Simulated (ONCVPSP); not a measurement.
# Pb: generating and testing an ONCV potential

Aim: build the potential from the settings below, then test how well it stands in for the atom: other configurations, scattering, ghost states and the plane-wave cutoff that it needs.

Program: ONCVPSP 4.0.1. Reference atom: LDA (Perdew-Wang 92), scalar-relativistic, spherical and spin-unpolarised. All values are calculated.

3 further runs of the same task are left out: 3 that didn't finish.

## (1) Settings

The settings as typed:

| Property | Result |
| --- | --- |
| element | lead (Pb, Z = 82) |
| type | optimised norm-conserving Vanderbilt (ONCV) |
| frozen core | [Xe] 4f14 5d10 |
| valence charge | 4 |
| reference configuration | 6s1 6p3 |
| partial waves | 6s: rc 1.95 bohr, ncon 4, nbas 7, qcut 2.9 1/bohr, 1 projector; 6p: rc 2.80 bohr, ncon 3, nbas 7, qcut 3.1 1/bohr, 3 projectors, debl 2.5 Ha |
| local potential | polynomial inside 1.70 bohr (lpopt 5, dvloc0 2 Ha) |
| core correction | Teter function, fcfact 2.7, rcfact 1.7 |

An earlier all-electron run gives the scale for the radii.

All-electron outer shells of the reference configuration (LDA (PZ), scalar-relativistic, ld1.x):

```
shell  level (eV)  outermost node (bohr)  outermost maximum (bohr)
   5p      -87.76                   0.49                      0.88
   5d      -22.97                   0.52                      1.07
   6s      -13.44                   1.01                      1.95
   6p       -4.41                   1.18                      2.57
```

## (2) Generation

Contents of Pb.dat:

```
# ATOM AND REFERENCE CONFIGURATION
# atsym  z   nc   nv     iexc    psfile
  Pb 82.00   13    2  -001012      upf
#
#   n    l    f
    1    0    2.00
    2    0    2.00
    2    1    6.00
    3    0    2.00
    3    1    6.00
    3    2   10.00
    4    0    2.00
    4    1    6.00
    4    2   10.00
    4    3   14.00
    5    0    2.00
    5    1    6.00
    5    2   10.00
    6    0    1.00
    6    1    3.00
#
# PSEUDOPOTENTIAL AND OPTIMIZATION
# lmax
    1
#
#   l,   rc,      ep,       ncon, nbas, qcut
    0    1.95    0.00    4    7    2.90
    1    2.80    0.00    3    7    3.10
#
# LOCAL POTENTIAL
# lloc, lpopt,  rc(5),   dvloc0
    4    5    1.70    2.00
#
# VANDERBILT-KLEINMAN-BYLANDER PROJECTORs
# l, nproj, debl
    0    1    2.20
    1    3    2.50
#
# MODEL CORE CHARGE
# icmod, fcfact, rcfact
    3    2.70    1.70
#
# LOG DERIVATIVE ANALYSIS
# epsh1, epsh2, depsh
   -2.00    5.00    0.02
#
# OUTPUT GRID
# rlmax, drl
    6.00    0.01
#
# TEST CONFIGURATIONS
# ncnf
    4
# nvcnf
#   n    l    f
    2
    6    0    2.00
    6    1    2.00
#
    2
    6    0    2.00
    6    1    1.00
#
    2
    6    0    2.00
    6    1    0.00
#
    2
    6    0    0.00
    6    1    4.00
#
```

On the command line:

```bash
$ oncvpsp.x < Pb.dat > Pb.out
```

Output in Pb.out (without the consistency checks and plot data):

```text
ONCVPSP  (Optimized Norm-Conservinng Vanderbilt PSeudopotential)
scalar-relativistic version 4.0.1

#   n    l    f        energy (Ha)
    1    0    2.00    -3.2365553E+03
    2    0    2.00    -5.7899422E+02
    2    1    6.00    -4.9676599E+02
    3    0    2.00    -1.3902617E+02
    3    1    6.00    -1.1545650E+02
    3    2   10.00    -9.1398107E+01
    4    0    2.00    -3.1499592E+01
    4    1    6.00    -2.3774801E+01
    4    2   10.00    -1.4838097E+01
    4    3   14.00    -4.9639661E+00
    5    0    2.00    -5.3741087E+00
    5    1    6.00    -3.2251981E+00
    5    2   10.00    -8.4446661E-01
    6    0    1.00    -4.9379770E-01
    6    1    3.00    -1.6200961E-01

Reference configufation results
  iterations    21
  all-electron total energy (Ha)   -2.08703688D+04

Begin loop to  construct optimized pseudo wave functions
and semi-local pseudopoentials for all angular momenta

Calculating optimized projector #   1

 for l=   0

    Fraction of norm inside rc  0.371554
    Optimizing pswf for qcut=   2.90 a_B^-1,  ecut=   4.20 Ha
    Residual kinetic energy error=  1.37D-02 Ha

    Energy error per electron        Cutoff
         Ha          eV             Ha
         0.01000     0.27211        4.54
         0.00100     0.02721       20.34
         0.00010     0.00272       28.72
         0.00001     0.00027       33.12

   Wellstate for l =  1  n =  9
     eigenvalue =   2.3380
     asymptotic potential =   2.8380
     half-point radius =  5.4764

   Wellstate for l =  1  n = 10
     eigenvalue =   4.8380
     asymptotic potential =   5.3380
     half-point radius =  4.7554

Calculating optimized projector #   1

 for l=   1

    Fraction of norm inside rc  0.429439
    Optimizing pswf for qcut=   3.10 a_B^-1,  ecut=   4.81 Ha
    Residual kinetic energy error=  1.39D-04 Ha

    Energy error per electron        Cutoff
         Ha          eV             Ha
         0.01000     0.27211        1.16
         0.00100     0.02721        3.24
         0.00010     0.00272        5.92
         0.00001     0.00027       21.38

Calculating optimized projector #   2

 for l=   1

    Fraction of norm inside rc  0.146678
    Optimizing pswf for qcut=   3.10 a_B^-1,  ecut=   4.81 Ha
    Residual kinetic energy error=  1.92D-02 Ha

    Energy error per electron        Cutoff
         Ha          eV             Ha
         0.01000     0.27211        5.39
         0.00100     0.02721       17.80
         0.00010     0.00272       30.48
         0.00001     0.00027       56.50

Calculating optimized projector #   3

 for l=   1

    Fraction of norm inside rc  0.136758
    Optimizing pswf for qcut=   3.10 a_B^-1,  ecut=   4.81 Ha
    Residual kinetic energy error=  1.83D-01 Ha

    Energy error per electron        Cutoff
         Ha          eV             Ha
         0.01000     0.27211       10.76
         0.00100     0.02721       19.34
         0.00010     0.00272       31.19
         0.00001     0.00027       38.93

Construct Vanderbilt / Kleinmman-Bylander projectors

B matrix Hermiticity error, ll=   1
   1   2    1.0956E-04
   1   3   -1.5599E-04
   2   3    1.6164E-04

  Orthonormal projector coefficients  5.6660E+00  2.6711E+00  6.4810E-01

Model core correction analysis
  based on d2Exc/dn_idn_j

d2excae - all-electron derivatives

   -2.091486D-02   -1.603168D-02
   -1.603104D-02   -1.979218D-02

d2excps - pseudofunction derivatives with no core correction

   -4.646163D-02   -2.679675D-02
   -2.680645D-02   -2.500165D-02

rms 2nd derivative error    1.509779E-02

rmatch, rhocmatch    2.1859    0.3234

Teter function model core charge with specified parameters

d2excps - pseudofunction derivatives with core correction

   -2.792173D-02   -1.722746D-02
   -1.722829D-02   -1.794466D-02

rms 2nd derivative error    3.720648E-03

Pseudoatom total energy   -3.288996

Diagnostic tests using Vanderbilt-Kleinman-Bylander pseudopotentials
  1 or more projectors used as specified by nproj input data

   l    rcore       rmatch      e in        delta e   norm test  slope test

   0   1.9510900   2.0103293  -0.4937977  -0.0000024   1.0000004   1.0000433

   1   2.8103093   2.8956364  -0.1620096   0.0000198   1.0000641   1.0004902
   1   2.8103093   2.8956364   2.3379904   0.0003045   1.0001663   1.0001663
   1   2.8103093   2.8956364   4.8379904  -0.0000463   1.0004301   1.0004301

 Testing for bound ghosts
   n   l    E NL Schr. Eq   E Basis Diag.   E Cutoff

       0                       -0.601085     32.82  WARNING - GHOST(-)
   1   0       -0.493800       -0.491716     32.82

   2   1       -0.161990       -0.160552     38.16

 Testing for highly-localized positive-energy ghosts
       l    <radius>/rc     E Basis Diag.   E Cutoff

       1        0.426270        6.157778     38.16  WARNING - GHOST(+)

Test configuration 0

   n   l     f        eae           eps        diff
   1   0  2.0000-3236.55530753
   2   0  2.0000 -578.99421999
   2   1  6.0000 -496.76598951
   3   0  2.0000 -139.02616705
   3   1  6.0000 -115.45650469
   3   2 10.0000  -91.39810727
   4   0  2.0000  -31.49959203
   4   1  6.0000  -23.77480103
   4   2 10.0000  -14.83809740
   4   3 14.0000   -4.96396606
   5   0  2.0000   -5.37410871
   5   1  6.0000   -3.22519807
   5   2 10.0000   -0.84446661
   6   0  1.0000   -0.49379770   -0.49380014   -2.44D-06
   6   1  3.0000   -0.16200961   -0.16198984    1.98D-05

    Total energies and differences
      AE_ref= -2.08703688D+04  AE_tst= -2.08703688D+04  dif=  0.00D+00
      PS_ref= -3.28899635D+00  PS_tst= -3.28899635D+00  dif=  0.00D+00
      PSP excitation error=  0.00D+00

Test configuration 1

psatom: WARNING lschvkbb convergence error n,l,iter=   1   0  62
ea(ii),et,emin,emax -4.540405E-01 -4.994445E-01 -4.994445E-01 -4.994445E-01
run_config: WARNING for fully non-local PS atom, stg. 1
 WARNING no output for configuration 2

Test configuration 2

   n   l     f        eae           eps        diff
   1   0  2.0000-3236.77491677
   2   0  2.0000 -579.21402321
   2   1  6.0000 -496.98596835
   3   0  2.0000 -139.24529881
   3   1  6.0000 -115.67566492
   3   2 10.0000  -91.61732628
   4   0  2.0000  -31.71845747
   4   1  6.0000  -23.99368382
   4   2 10.0000  -15.05701080
   4   3 14.0000   -5.18287693
   5   0  2.0000   -5.59324433
   5   1  6.0000   -3.44475918
   5   2 10.0000   -1.06683646
   6   0  2.0000   -0.71987218   -0.72236451   -2.49D-03
   6   1  1.0000   -0.37289727   -0.37710361   -4.21D-03

    Total energies and differences
      AE_ref= -2.08703688D+04  AE_tst= -2.08704422D+04  dif= -7.34D-02
      PS_ref= -3.28899635D+00  PS_tst= -3.35999267D+00  dif= -7.10D-02
      PSP excitation error= -2.42D-03

Test configuration 3

psatom: WARNING lschvkbb convergence error n,l,iter=   1   0  41
ea(ii),et,emin,emax -8.832960E-01 -8.954208E-01 -8.954208E-01 -8.954208E-01
run_config: WARNING for fully non-local PS atom, stg. 1
 WARNING no output for configuration 4

Test configuration 4

psatom: WARNING lschvkbb convergence error n,l,iter=   1   0  22
ea(ii),et,emin,emax -5.083621E-01 -5.094008E-01 -5.094008E-01 -5.094008E-01
run_config: WARNING for fully non-local PS atom, stg. 1
 WARNING no output for configuration 5
```

Run time: 2.8 s. Hardware: 1 thread, shared host.

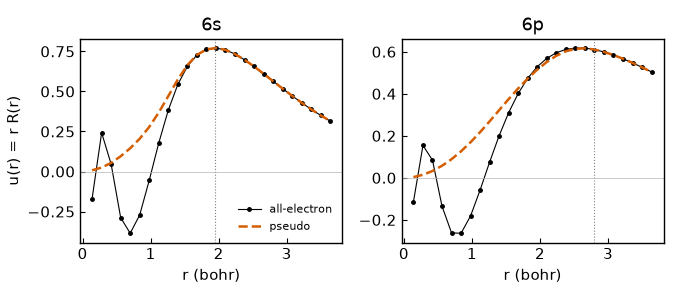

All-electron and pseudo partial waves (6s, 6p), with the matching radii dotted. The curves join 26 sampled radii, too few to resolve the innermost nodes.

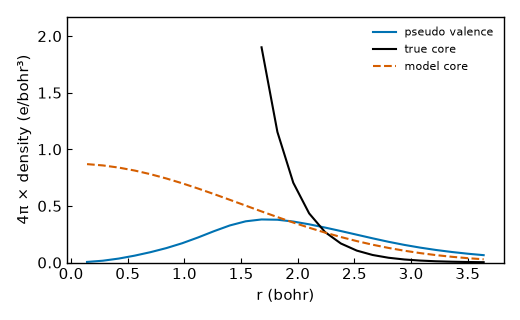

Valence density, true core and model core. The true core is left out near the nucleus, where the program caps it.

## (3) Transferability, from the output's test configurations

3 tests gave no usable energy difference (6s2 6p2; 6s2 6p0; 6s0 6p4).

Energies count from the reference configuration 6s1 6p3; the error is all-electron less pseudo.

| valence configuration | charge | ΔE all-electron (eV) | error AE − PS (meV) |
| --- | --- | --- | --- |
| 6s2 6p1 | +1 | -1.998 | -66 |

## (4) Scattering by logarithmic derivatives

Taken from the files of the generation run. The phase is arctan(r·R′/R) of the radial function R, unwrapped, with energies in Ha. A pole is an energy at which the radial function vanishes at the test radius. The pseudo phase is shifted by a multiple of π to meet the all-electron one at the reference energy. Levels narrower than the energy grid can be missing from the poles. Where the grid stepped over a known ghost or core level, its pole and its step of π were put in at the level's energy. The last column is the largest difference on the grid between −0.5 and +0.5 Ha.

```tsv
channel	radius (bohr)	reference (Ha)	poles AE	poles PS	window around the reference with phases within 0.05 rad (Ha)	largest difference near zero (rad)
s	1.97	-0.49	1.89	-0.60, 1.88	-0.6 to 3.3	0.010
p	2.84	-0.16	0.65, 4.39	0.65, 4.39	the whole range	0.000
```

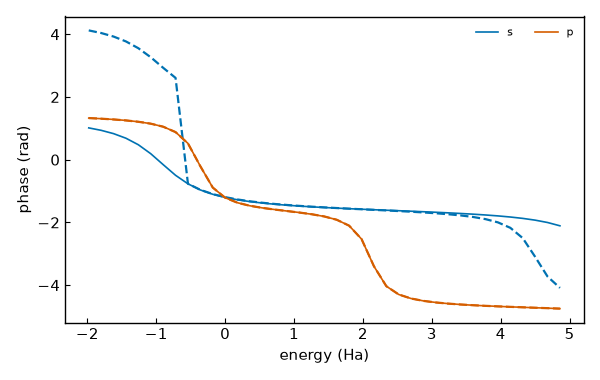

Phases by channel: all-electron solid, pseudo dashed.

## (5) Convergence and ghost test

Read off the output, the cutoffs (Ha) at which the residual kinetic energy of the hardest occupied pseudo-wave falls to 1 and 0.1 mHa per electron: 20 Ha and 29 Ha.

The program's own ghost test: GHOST(-) flagged for s at -16.4 eV; GHOST(+) flagged for p at 167.6 eV.

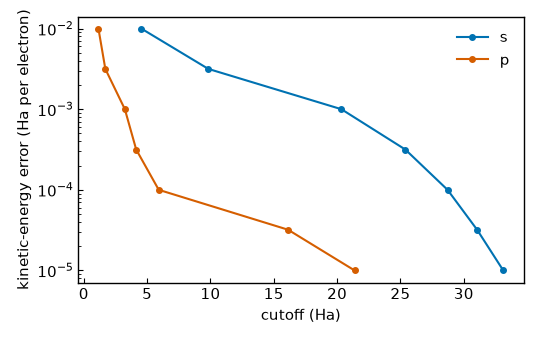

Convergence profile of the first projector's wave in each channel.

## (6) Summary of results

| quantity | value |
| --- | --- |
| cutoffs for 1 and 0.1 mHa per electron, occupied waves | 20 Ha and 29 Ha |
| bound ghosts | s at -16.36 eV |
| GHOST(+) flags | p at 168 eV |
| largest test error (AE − PS) | -66 meV, for 6s2 6p1 (3 tests unsolved) |
| largest phase difference near zero energy, channels read | 0.010 rad |
| rms error of d²Exc/dn², without and with the model core | 15.10 and 3.72 mHa |

It has a bound ghost (s), a state that the atom doesn't have, and that rules the file out. The worst unpolarised test, 6s2 6p1, is off by 66 meV on 2.0 eV; by total energies transferability rates as fair where solved. Of the tests 3 gave no usable energy difference, which is a warning in itself. By its cutoff, 20 Ha for the looser tolerance, it is of middling hardness. At the looser tolerance the 6s wave is the slowest; 6p needs 3 Ha. Near zero energy the phases of the channels with partial waves agree within 0.010 rad. The pseudo curves have a pole with no partner nearby in the atom's: s at -0.60 Ha. The program also flags highly localised states, GHOST(+) (p). These are tests on the free atom; a crystal test is still owed.
